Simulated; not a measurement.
# Stack of Ti2CO2 MXene under W2CCl2 MXene, shifted by a third of the diagonal in a perpendicular field

Wanted: the out-of-plane response of the stack of Ti2CO2 MXene under W2CCl2 MXene, shifted by a third of the diagonal. A positive field points along +c.

Method: plane-wave DFT, RPBE-D3(BJ), built-in PAW, in the first sound run; inputs show where later runs differ.

## (1) The starting structure

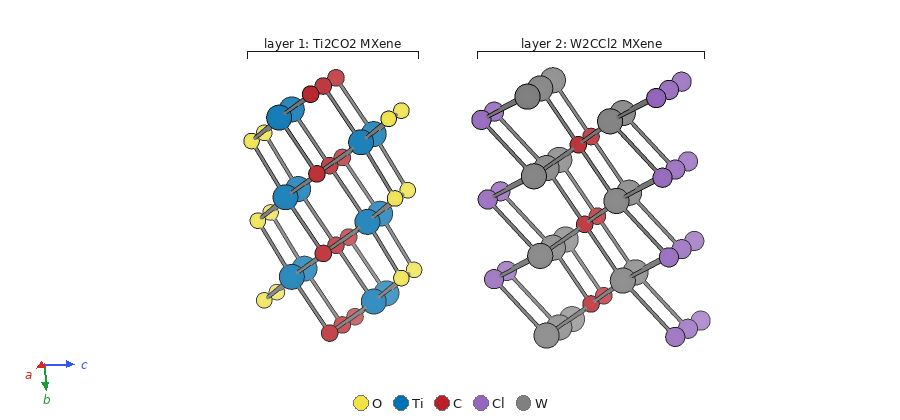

The cell as given, from the side, with the c axis across the page (oxygen yellow, titanium blue, carbon red, chlorine purple, tungsten grey). 2×3×1 cells are drawn. Bonds to atoms that aren't drawn are left out. Some periodic images of atoms are drawn too.

The cell holds 10 atoms: 2 O, 2 Ti, 2 C, 2 Cl and 2 W. Its edges and angles: a = 3.113 Å, b = 3.113 Å, c = 31.506 Å, α = 90.0°, β = 90.0°, γ = 120.0°. Regions: layer 1: Ti2CO2 MXene, 5 atoms (2 O, 2 Ti and 1 C); layer 2: W2CCl2 MXene, 5 atoms (2 Cl, 2 W and 1 C). Vacuum lies along c.

## (2) Relaxation

The starting cell is a guess, so the in-plane lattice and the atoms are relaxed first, with the slab cut off from its images along the normal. The program lengthens the vector along the normal by itself, so c and the volume that it reports differ from the typed ones.

input.yaml

```yaml
crystal:
  lattice:
    - [3.112824, 0.0, 0.0]
    - [-1.556412, 2.6957846615, 0.0]
    - [0.0, 0.0, 31.5061850488]
  atoms:
    - { symbol: O, position: [0.3333333333, 0.6666666667, 0.2856581965] }
    - { symbol: Ti, position: [0.6666666667, 0.3333333333, 0.3205166855] }
    - { symbol: C, position: [0.0, 0.0, 0.3593430971] }
    - { symbol: Ti, position: [0.3333333333, 0.6666666667, 0.3981695086] }
    - { symbol: O, position: [0.6666666667, 0.3333333333, 0.4330279977] }
    - { symbol: Cl, position: [0.6666666667, 0.3333333333, 0.5282473965] }
    - { symbol: W, position: [0.0, 0.0, 0.5821529925] }
    - { symbol: C, position: [0.3333333333, 0.6666666667, 0.6212946] }
    - { symbol: W, position: [0.6666666667, 0.3333333333, 0.6604362075] }
    - { symbol: Cl, position: [0.0, 0.0, 0.7143418035] }
  periodic: [true, true, false]
kpoints:
  mp_grid: { grid: [12, 12, 1] }
hamiltonian:
  xc: rpbe
  dispersion: d3bj
scf:
  occupations: { method: fermi_dirac, width: 0.05 }
  convergence: { dr2_threshold: 1.0e-09 }
relax:
  f_tol: 0.004
  max_steps: 90
  cell: {}
output:
  write_potential: true
  write_density: true
  volumetric_format: npy
```

The run is started by

```bash
dft run input.yaml --threads 4 --pin off --max-ram 6144MiB --backend cpu --events-out ev --progress --plain --runs-dir out
```

Numbers of over 12 decimals in the logs are rounded to 6 here.

The program printed:

```text
Warning: crystal.periodic: the lattice vector that does not repeat stood 0.000° off the slab's normal, 31.506 Å along it as the deck builds it. The run solves the slab on a vector along the normal, 50.812 Å long, with every atom where it was (on the deck's vector they left 18.00 Å outside them, and the widest stretch free of ions among them is 3.00 Å). A fractional position that the run reports is one of the run's ce [...]
Warning: relax.cell: scf.convergence.dr2_threshold = 1e-9 eV is looser than the 1.8098213138e-10 eV advised for a relaxation that steers and ends on the stress (1e-10 eV for each atom of the cell: 10, times the square of relax.cell.stress_2d_tol = 0.05 N/m over 23.5 Å (the atoms' height at the walk's start and 5 Å past either face), 2.127e-2 GPa, over a crystal's default 0.05). What an SCF threshold leaves in a stress goes as its square root, and in the free energy as the threshold itself, and one threshold admits the most on a small cell: [figures from the program's tests cut] Set scf.convergence.dr2_threshold to 1.8098213138e-10 eV or tighter. [rest of the remark cut]
crystal.periodic: the lattice vector that does not repeat stood 0.000° off the slab's normal, 31.506 Å along it as the deck builds it. The run solves the slab on a vector along the normal, 50.812 Å long, with every atom where it was (on the deck's vector they left 18.00 Å outside them, and the widest stretch free of ions among them is 3.00 Å). A fractional position that the run reports is one of the run's cell, which [...]
Engine: dft, aarch64-unknown-linux-gnu
Pseudopotentials: kind: paw
Pseudopotential: O, paw, valence charge 6, recommended cutoff 420 eV (normal), O.paw
Pseudopotential: Ti, paw, valence charge 12, recommended cutoff 420 eV (normal), Ti.paw
Pseudopotential: C, paw, valence charge 4, recommended cutoff 420 eV (normal), C.paw
Pseudopotential: Cl, paw, valence charge 7, recommended cutoff 420 eV (normal), Cl.paw
Pseudopotential: W, paw, valence charge 14, recommended cutoff 420 eV (normal), W.paw
Functional definition: RPBE
  parameter kappa = 0.804
  parameter beta = 0.066725
  exchange = rpbe_x(kappa = kappa, mu = beta*pi^2/3)
  correlation = pbe_c(beta = beta)
Crystal: 10 atoms, lattice volume = 426.392 Å³
Basis set: ecut = 420 eV, 8281 PW (Γ), exchange–correlation on 48×48×720 points (8 copies of the dense FFT grid, shifted against one another)
Bands: 53, of which v1, the nominal top of the filled ones, is band 43 counted from 1 (42 counted from 0)
Symmetry: 6 space group operations
Space group: P3m1 (ITA 156), of the structure as read, at distance tolerance 7.5e-5 Å
k-points: 19 of 144 (time reversal used)
Non-local potential: O, projectors of the file, l = 0: 2, l = 1: 2, l = 2: 1
Non-local potential: Ti, projectors of the file, l = 0: 3, l = 1: 2, l = 2: 3, l = 3: 1
Non-local potential: C, projectors of the file, l = 0: 2, l = 1: 2, l = 2: 1
Non-local potential: Cl, projectors of the file, l = 0: 2, l = 1: 2, l = 2: 2
Non-local potential: W, projectors of the file, l = 0: 3, l = 1: 2, l = 2: 2, l = 3: 1
PAW form: soft (Blöchl's): semilocal exchange-correlation on the pseudo side does not see the compensation charge
PAW frozen core: O, regenerated for the run's functional, and the local potential with it (the file was generated under x = pbe(κ = 0.804, μ = 0.219515), c = pbe(β = 0.066725))
PAW frozen core: Ti, regenerated for the run's functional, and the local potential with it (the file was generated under x = pbe(κ = 0.804, μ = 0.219515), c = pbe(β = 0.066725))
PAW frozen core: C, regenerated for the run's functional, and the local potential with it (the file was generated under x = pbe(κ = 0.804, μ = 0.219515), c = pbe(β = 0.066725))
PAW frozen core: Cl, regenerated for the run's functional, and the local potential with it (the file was generated under x = pbe(κ = 0.804, μ = 0.219515), c = pbe(β = 0.066725))
PAW frozen core: W, regenerated for the run's functional, and the local potential with it (the file was generated under x = pbe(κ = 0.804, μ = 0.219515), c = pbe(β = 0.066725))
PAW one-centre angular grid: O, 110 points (default); XC on 64 Gauss nodes
PAW one-centre angular grid: Ti, 590 points (default); XC on 64 Gauss nodes
PAW one-centre angular grid: C, 110 points (default); XC on 64 Gauss nodes
PAW one-centre angular grid: Cl, 110 points (default); XC on 64 Gauss nodes
PAW one-centre angular grid: W, 590 points (default); XC on 64 Gauss nodes
Initial density: superposition of atomic densities (neutral atoms: chi_scale 0, normalization atom), corrected by the library's trained network
Initial wavefunctions: pseudopotential atomic-orbital guess
Functional: x = rpbe, c = pbe(β = 0.066725)
SCF iter   1: F=—  HF=-29633.999302 eV  |F-HF|=—  |Δ(HF+E_count)|=         —  Δρ=1.27e-2  dr2=4.20e1  ethr=1.77e-3  ⟨swp⟩=13.1  Hψ=6595  notcnv=0  defer=4
preconditioner: auto → LDOS  [metal: Δε(μ)=0.044 eV  Ē_g=8.582 eV  σ=0.050 eV  W_gap=0.22  n_scr=32 (ndim 8)  ℏωp=13.2 eV  f_vac=0.676  D(μ)=4.60/eV (n_scr^D=22)  β→1.0]
SCF iter   2: F=—  HF=-29633.578081 eV  |F-HF|=—  |Δ(HF+E_count)|=   4.21e-1  Δρ=5.39e-3  dr2=1.51e0  ethr=1.77e-3  ⟨swp⟩=3.0  Hψ=1764  notcnv=0  defer=38
SCF iter   3: F=—  HF=-29633.725087 eV  |F-HF|=—  |Δ(HF+E_count)|=   1.47e-1  Δρ=1.37e-2  dr2=2.03e0  ethr=1.76e-3  ⟨swp⟩=3.3  Hψ=1813  notcnv=0  defer=38
SCF iter   4: F=—  HF=-29633.551624 eV  |F-HF|=—  |Δ(HF+E_count)|=   1.73e-1  Δρ=6.21e-3  dr2=5.87e-1  ethr=1.76e-3  ⟨swp⟩=2.6  Hψ=1404  notcnv=0  defer=33
SCF iter   5: F=—  HF=-29633.546696 eV  |F-HF|=—  |Δ(HF+E_count)|=   4.93e-3  Δρ=4.12e-3  dr2=4.79e-1  ethr=6.82e-4  ⟨swp⟩=3.1  Hψ=1943  notcnv=0  defer=26
SCF iter   6: F=—  HF=-29633.534647 eV  |F-HF|=—  |Δ(HF+E_count)|=   1.20e-2  Δρ=2.50e-3  dr2=6.18e-1  ethr=5.57e-4  ⟨swp⟩=2.3  Hψ=1360  notcnv=0  defer=27
SCF iter   7: F=—  HF=-29633.527151 eV  |F-HF|=—  |Δ(HF+E_count)|=   7.50e-3  Δρ=6.73e-4  dr2=3.95e-2  ethr=5.57e-4  ⟨swp⟩=1.6  Hψ=1172  notcnv=0  defer=18
SCF iter   8: F=—  HF=-29633.528103 eV  |F-HF|=—  |Δ(HF+E_count)|=   9.52e-4  Δρ=4.25e-4  dr2=1.65e-2  ethr=4.59e-5  ⟨swp⟩=2.4  Hψ=1621  notcnv=0  defer=17
SCF iter   9: F=—  HF=-29633.527717 eV  |F-HF|=—  |Δ(HF+E_count)|=   3.86e-4  Δρ=1.00e-4  dr2=1.50e-3  ethr=1.92e-5  ⟨swp⟩=2.1  Hψ=1259  notcnv=0  defer=17
SCF iter  10: F=—  HF=-29633.527729 eV  |F-HF|=—  |Δ(HF+E_count)|=   1.12e-5  Δρ=7.66e-5  dr2=2.51e-4  ethr=1.74e-6  ⟨swp⟩=2.4  Hψ=1554  notcnv=0  defer=17
[...]
relax step   5: F+E_penalty+E_count = -29635.56516857 eV  Δ(F+E_penalty+E_count) = -1.015e-3 eV  max|allowed force component| = 1.348e-2 eV/Å  Δτ_max = 0.0109 Å  P = -0.168 N/m  Ω = 377.277 Å³  energy of the carried Pulay correction = +2.608e-2 eV  fix = [c, alpha, beta]  reactions: c -0.000 N/m  (9 SCF iters, accepted)
relax step   6: F+E_penalty+E_count = -29635.56541259 eV  Δ(F+E_penalty+E_count) = -2.440e-4 eV  max|allowed force component| = 9.308e-3 eV/Å  Δτ_max = 0.0034 Å  P = +0.008 N/m  Ω = 376.995 Å³  energy of the carried Pulay correction = +2.624e-2 eV  fix = [c, alpha, beta]  reactions: c +0.000 N/m  (8 SCF iters, accepted)
relax step   7: F+E_penalty+E_count = -29635.56541455 eV  Δ(F+E_penalty+E_count) = -1.964e-6 eV  max|allowed force component| = 2.348e-3 eV/Å  Δτ_max = 0.0025 Å  P = -0.005 N/m  Ω = 377.011 Å³  energy of the carried Pulay correction = +2.623e-2 eV  fix = [c, alpha, beta]  reactions: c -0.000 N/m  (8 SCF iters, accepted)
relax step   8: F+E_penalty+E_count = -29635.55158085 eV  Δ(F+E_penalty+E_count) = +1.383e-2 eV  max|allowed force component| = 2.560e-3 eV/Å  Δτ_max = 0.0000 Å  P = -0.346 N/m  Ω = 377.011 Å³  fix = [c, alpha, beta]  reactions: c -0.000 N/m  stress off target by 3.46e-1 N/m on what of the cell is left free  SCF on the basis re-selected at this cell (its energy is not comparable with the rows above)  (7 SCF iters)
relax step   9: F+E_penalty+E_count = -29635.55185792 eV  Δ(F+E_penalty+E_count) = -2.771e-4 eV  max|allowed force component| = 4.802e-3 eV/Å  Δτ_max = 0.0013 Å  P = +0.056 N/m  Ω = 376.635 Å³  energy of the carried Pulay correction = +2.067e-4 eV  fix = [c, alpha, beta]  reactions: c +0.000 N/m  (7 SCF iters, accepted)
relax step  10: F+E_penalty+E_count = -29635.55184239 eV  Δ(F+E_penalty+E_count) = +1.553e-5 eV  max|allowed force component| = 3.233e-4 eV/Å  Δτ_max = 0.0002 Å  P = +0.001 N/m  Ω = 376.668 Å³  energy of the carried Pulay correction = +1.887e-4 eV  fix = [c, alpha, beta]  reactions: c +0.000 N/m  (6 SCF iters, accepted)
iter 1 solved again at ethr=1.65e-7 eV; its pass at ethr=3.10e-3 eV (dr2=1.42e-4 eV) is discarded
SCF iter   1: F=—  HF=-29635.551501 eV  |F-HF|=—  |Δ(HF+E_count)|=         —  Δρ=4.64e-6  dr2=2.58e-8  ethr=1.65e-7  ⟨swp⟩=7.7  Hψ=12577  notcnv=0
eigensolver tolerance schedule: the retry pair's looser diagonalisation over-reported the residual by 5516.43 of it (diagonalisation noise at 0.42 of the residual, at the tolerance the schedule requests for it); recorded, not acted on — ethr = c·dr2/N_el stays at c = 1.0e-1
preconditioner: auto → LDOS  [metal: Δε(μ)=0.040 eV  Ē_g=9.097 eV  σ=0.050 eV  W_gap=0.20  n_scr=34 (ndim 8)  ℏωp=14.1 eV  f_vac=0.675  D(μ)=2.38/eV (n_scr^D=16)  β→1.0]
SCF iter   2: F=—  HF=-29635.551610 eV  |F-HF|=—  |Δ(HF+E_count)|=   1.09e-4  Δρ=4.90e-6  dr2=6.94e-8  ethr=3.00e-11  ⟨swp⟩=8.2  Hψ=5372  notcnv=0
SCF iter   3: F=—  HF=-29635.551610 eV  |F-HF|=—  |Δ(HF+E_count)|=   2.89e-8  Δρ=1.79e-6  dr2=8.13e-9  ethr=3.00e-11  ⟨swp⟩=3.5  Hψ=2076  notcnv=0
SCF iter   4: F=—  HF=-29635.551610 eV  |F-HF|=—  |Δ(HF+E_count)|=   2.21e-8  Δρ=1.25e-6  dr2=4.42e-9  ethr=9.45e-12  ⟨swp⟩=3.1  Hψ=1827  notcnv=0
SCF iter   5: F=—  HF=-29635.551610 eV  |F-HF|=—  |Δ(HF+E_count)|=   3.41e-9  Δρ=6.65e-7  dr2=1.77e-9  ethr=5.14e-12  ⟨swp⟩=3.1  Hψ=1890  notcnv=0
SCF iter   6: F=-29635.551610 eV  HF=-29635.551610 eV  |F-HF|=1.16e-10  |Δ(HF+E_count)|=   3.00e-9  Δρ=1.19e-7  dr2=3.22e-11  ethr=1.16e-12  ⟨swp⟩=19.4  Hψ=9895  notcnv=0
SCF 11 converged in 6 iterations: F = -29635.551610 eV  dr2 = 3.22e-11
relax step  11: F+E_penalty+E_count = -29635.55161020 eV  Δ(F+E_penalty+E_count) = +2.322e-4 eV  max|allowed force component| = 3.462e-4 eV/Å  Δτ_max = 0.0000 Å  P = -0.003 N/m  Ω = 376.668 Å³  fix = [c, alpha, beta]  reactions: c -0.000 N/m  stress off target by 2.66e-3 N/m on what of the cell is left free  SCF on the basis re-selected at this cell (its energy is not comparable with the rows above)  (6 SCF iters)
basis re-selected at this cell: Δ(F+E_penalty+E_count) = +2.322e-4 eV, ΔP = -0.003 N/m vs the last step (what re-selecting the basis moved, of the pressure what is left beyond the Pulay correction that the steps carried, after the strain that the cell walked since its last selection, with what the two solves' SCF thresholds leave and, on support functions, any second-order correction that the steps lacked; it is no m [...]
SCF converged after 6 iterations
Free energy (F): -29635.551610 eV
Harris-Foulkes:  -29635.551610 eV  (|F-HF|=1.16e-10)
Internal energy: -29635.531989 eV  (E = F + TS)
E sigma→0 (E₀):  -29635.541800 eV
Entropy (-TS):   -0.019621 eV (-1.962 meV/atom)
Fermi energy:    -5.017149 eV
--- Per-component energies (eV) ---
  E_band       = -2227.303301
  E_kinetic    = 2329.734382
  E_local      = -685607.382632  (includes V_loc(G=0)·N_el)
  E_nonlocal   = 210.535459
  E_hartree    = 341395.378798
  E_xc         = -1201.543494
  E_vxc        = -1290.105438  (∫ρ·V_xc dr)
  E_paw        = -21095.857875  (= ΣΔE_a)
  E_vpaw       = -660.848152  (= ΣTr[D̂ρ^β])
  E_aug_tail   = 0.005323  (compensation charges beyond the density's cutoff)
  E_ewald      = 334353.277309
  E_disp       = -19.384287  (pairwise vdW)
  E_core_change = -0.294972  (= ΣΔE_core)
  E_smearing   = -0.019621  (= −TS)
  E_closure    = -0.000000  (closes the sum)
  Σ components = -29635.551610   (vs F -29635.551610, Δ=0.00e0)
--- Forces (eV/Å), atoms counted from 1 ---
  atom   1  O      0.00000000     0.00000000     0.00024110
  atom   2  Ti     0.00000000     0.00000000    -0.00034605
  atom   3  C      0.00000000     0.00000000     0.00017209
  atom   4  Ti     0.00000000    -0.00000000    -0.00029874
  atom   5  O      0.00000000    -0.00000000     0.00023843
  atom   6  Cl     0.00000000    -0.00000000     0.00002733
  atom   7  W      0.00000000    -0.00000000    -0.00010391
  atom   8  C      0.00000000    -0.00000000     0.00002850
  atom   9  W     -0.00000000     0.00000000    -0.00006879
  atom  10  Cl     0.00000000     0.00000000     0.00011107
  max |Σ_I F_I| component: 1.02e-6 eV/Å
--- 2D stress c σ (N/m, compression-positive) ---
       -0.002657       0.000000       0.000000
        0.000000      -0.002657       0.000000
        0.000000       0.000000      -0.000000
  P = ½ c Tr σ = -0.0027 N/m
--- Band table (eV; the first three rows and the last of 19) ---
  k-point 0: bands = [... 39 lower, -6.7257, -6.2809, -5.2661, -5.2661, -4.5520, -4.5520, -4.5336, -4.5336, ... 6 higher]
  k-point 1: bands = [... 39 lower, -6.4810, -6.1703, -6.0009, -5.6956, -4.9099, -4.6107, -4.5235, -4.2401, ... 6 higher]
  k-point 2: bands = [... 39 lower, -7.1041, -6.2728, -6.1816, -5.9911, -5.3243, -4.6115, -4.5347, -4.3672, ... 6 higher]
  k-point 18: bands = [... 39 lower, -8.0890, -6.6655, -5.3797, -5.3579, -5.2763, -3.5426, -3.5416, -3.5123, ... 6 higher]
  the weakly bound empty levels are not read free of the cell's end (no_gap_told)
--- Relaxed structure (9 steps of the walk, 9 accepted, 2 SCFs on fresh bases) ---
  F+E_penalty+E_count = -29635.55161020 eV   max|allowed force component| = 3.462e-4 eV/Å   (the final SCF, on the basis selected at the relaxed cell)
  cell:  # Å, volume = 376.6676 Å³
    - [2.925695, 0, 0]
    - [-1.462848, 2.533726, 0]
    - [0, 0, 50.812370]
  atoms:
    - { symbol: O, position: [0.333333, 0.666667, 0.179586] }
    - { symbol: Ti, position: [0.666667, 0.333333, 0.198712] }
    - { symbol: C, position: [-1.7763568395198218e-17, -2.220446049258426e-17, 0.223385] }
    - { symbol: Ti, position: [0.333333, 0.666667, 0.247694] }
    - { symbol: O, position: [0.666667, 0.333333, 0.267287] }
    - { symbol: Cl, position: [0.666667, 0.333333, 0.323423] }
    - { symbol: W, position: [-1.776356839519802e-17, -2.220446049258387e-17, 0.360145] }
    - { symbol: C, position: [0.333333, 0.666667, 0.384689] }
    - { symbol: W, position: [0.666667, 0.333333, 0.409046] }
    - { symbol: Cl, position: [-1.776356839519802e-17, -2.220446049258387e-17, 0.446251] }
```

It took 2.8 min on 4 threads of Arm Neoverse V2, shared host; peak memory 1.1 GiB; 11 min of CPU time.

The steps of the relaxation:

| step | energy less that of the first step (eV) | largest force component (eV/Å) | volume (Å³) |
| --- | --- | --- | --- |
| 1 | 0.0000 | 2.7605 | 426.39 |
| 2 | -1.8555 | 1.0485 | 385.87 |
| 3 | -1.9926 | 0.6691 | 376.36 |
| 4 | -2.0366 | 0.1003 | 377.24 |
| 5 | -2.0376 | 0.0135 | 377.28 |
| 6 | -2.0378 | 0.0093 | 377.00 |
| 7 | -2.0378 | 0.0023 | 377.01 |
| 8* | -2.0240 | 0.0026 | 377.01 |
| 9 | -2.0243 | 0.0048 | 376.63 |
| 10 | -2.0243 | 0.0003 | 376.67 |
| 11* | -2.0240 | 0.0003 | 376.67 |

Relaxation steps marked * repeat the geometry before them on a plane-wave basis chosen anew for their cell, so energy and pressure can jump there.

Forces are held to the 6 operations that the run works with; a distortion that breaks them can't arise in this run.

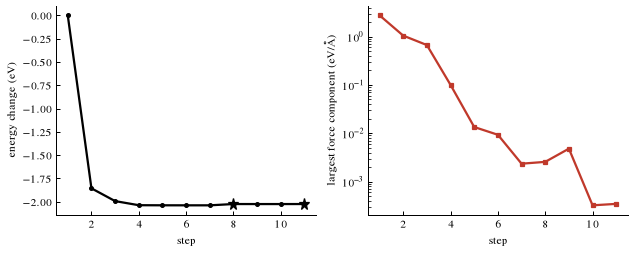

Energy and largest force along the relaxation. Stars mark steps on a basis chosen anew.

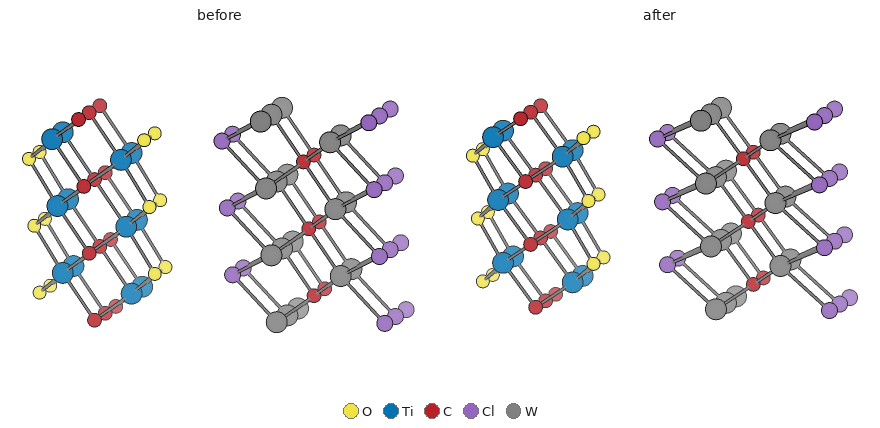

The structure before and after the relaxation, drawn at the same scale. Bonds to atoms that aren't drawn are left out.

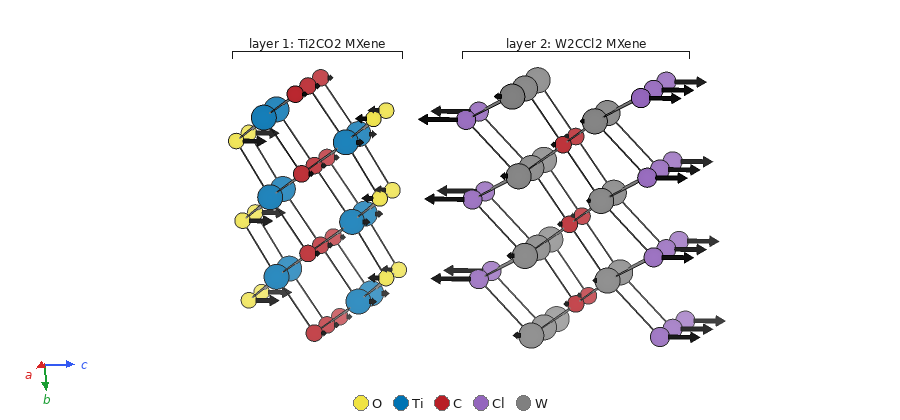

Displacements in the relaxation, exaggerated, measured against the changing cell; the longest in the cell stands for 0.21 Å. Bonds to atoms that aren't drawn are left out. 2×3×1 cells are drawn. Some periodic images of atoms are drawn too.

| cell as run | before | after | change |
| --- | --- | --- | --- |
| a (Å) | 3.113 | 2.926 | -6.0 % |
| b (Å) | 3.113 | 2.926 | -6.0 % |

The atoms that moved most (Å, along periodic axes as changes of fractional coordinates times the final cell, across vacuum about the mean position):

| atom | dx | dy | dz | length |
| --- | --- | --- | --- | --- |
| Cl6 | 0.000 | 0.000 | -0.209 | 0.209 |
| Cl10 | 0.000 | 0.000 | 0.169 | 0.169 |
| O1 | 0.000 | 0.000 | 0.125 | 0.125 |
| O5 | 0.000 | 0.000 | -0.062 | 0.062 |
| W7 | 0.000 | 0.000 | -0.042 | 0.042 |
| Ti4 | 0.000 | 0.000 | 0.041 | 0.041 |
| C3 | 0.000 | 0.000 | 0.029 | 0.029 |
| C8 | 0.000 | 0.000 | -0.028 | 0.028 |

Numbers from this step:

* energy at zero smearing: -29635.5418 eV

The lattice constant a goes from 3.113 to 2.926 Å.

[end of part 1 of 4]

[Logs are printed without paths, hosts, clocks, repeated set-up lines and the standing remarks that a program may print on its own settings, such as how far it seeks lower states.]

[Hosts, paths, dates, database ids (printed as entryN), source tags and the programs' standing remarks are cut or masked in the printed files.]

[Maps of the electrostatic potential energy from the program leave out the sawtooth potential of an applied field or a dipole correction, so their vacuum need not be flat; planar profiles and work functions include it.]
